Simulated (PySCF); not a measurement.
**C₅H₇NO₂Si: density, localisation and related maps**

Input

```
{"job": {"kind": "nmr", "xc": "PBE0", "basis": "pcSseg-1"}, "charge": 0, "multiplicity": 1}
N      3.539733     0.258068     0.052848
C      2.419582     0.122054     0.231897
C      0.997179    -0.036026     0.431156
C      0.522372    -1.314255    -0.278444
O     -0.823336    -1.582958    -0.017814
Si    -2.048891    -0.510791    -0.035519
C     -1.212071     1.197355     0.266769
O     -1.765316     2.189489     0.675552
C      0.270993     1.218240    -0.081602
H      0.809064    -0.149559     1.506537
H      0.682020    -1.217749    -1.359709
H      1.097044    -2.174684     0.081875
H     -2.686968    -0.446207    -1.350671
H     -2.887009    -0.926931     1.072230
H      0.732464     2.122545     0.325682
H      0.345542     1.260352    -1.173151
```

Command:

```sh
OMP_NUM_THREADS=1 python probes_run.py task.json out
```

Geometry: GFN2-xTB.

Method: PySCF, PBE0/pcSseg-1, SCF density, gas phase, non-relativistic.

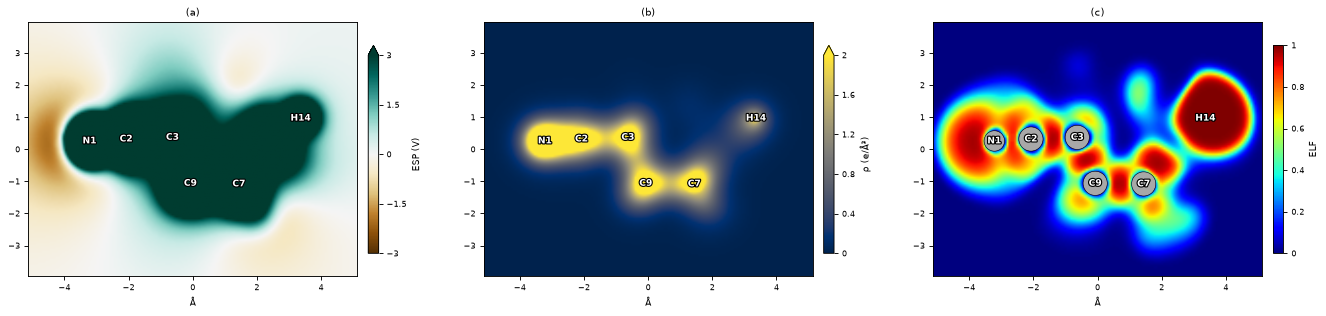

Figure 1. (a) electrostatic potential; (b) total electron density; (c) ELF on the plane of atoms C2, C3 and C9. Grey discs cover the atomic cores in the ELF map.

Describe what can be read from this map.

Answer. Atoms in the plane: N, C and H.
C–N (1.14 Å): the density is about 3.6 e/Å³ at the midpoint; the ELF peaks at about 0.85 between the atoms; a multiple bond.
C–C (1.44 Å): ρ at the midpoint is about 1.8 e/Å³; the ELF peaks at about 0.95 between the atoms: localised, covalent bonding.
The ELF also peaks beside N1, away from the bonds: lone-pair regions.
In this plane, outside the dense part of the molecule, the potential is most negative (−2.0 V) near N1.

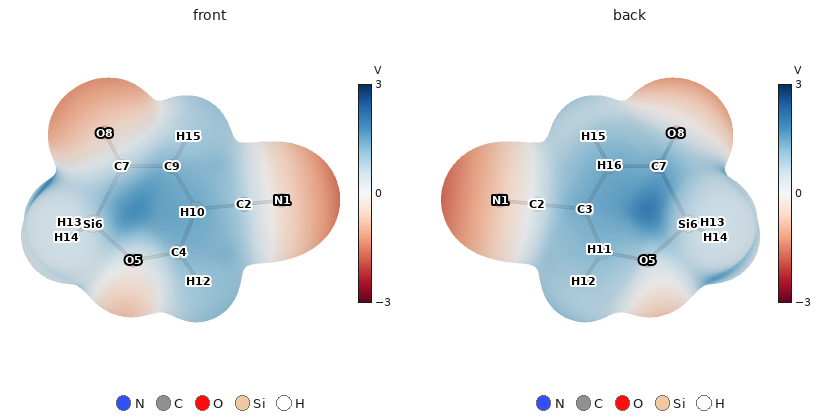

Figure 2. The molecular electrostatic potential painted on the density surface at 0.002 e/bohr³, seen from the front and from behind; the colour scale runs from red (negative) to blue (positive).

Where is the surface potential most negative and most positive?

Answer. The most negative region (about −1.6 V, or −37 kcal/mol for a unit charge) lies over N1, the most positive (about +2.0 V, or +46 kcal/mol for a unit charge) over Si6 and C9. N1 is a likely acceptor of a hydrogen bond.

How polar is the molecule by this calculation?

Answer. Its dipole moment is 2.64 D.

The PBE0/pcSseg-1 NMR shielding run behind this (16 atoms in its input) took 2 min on one thread of Intel Xeon at 2.5 GHz, with a peak memory of 0.9 GiB. The host was shared with other jobs, which can slow a run.
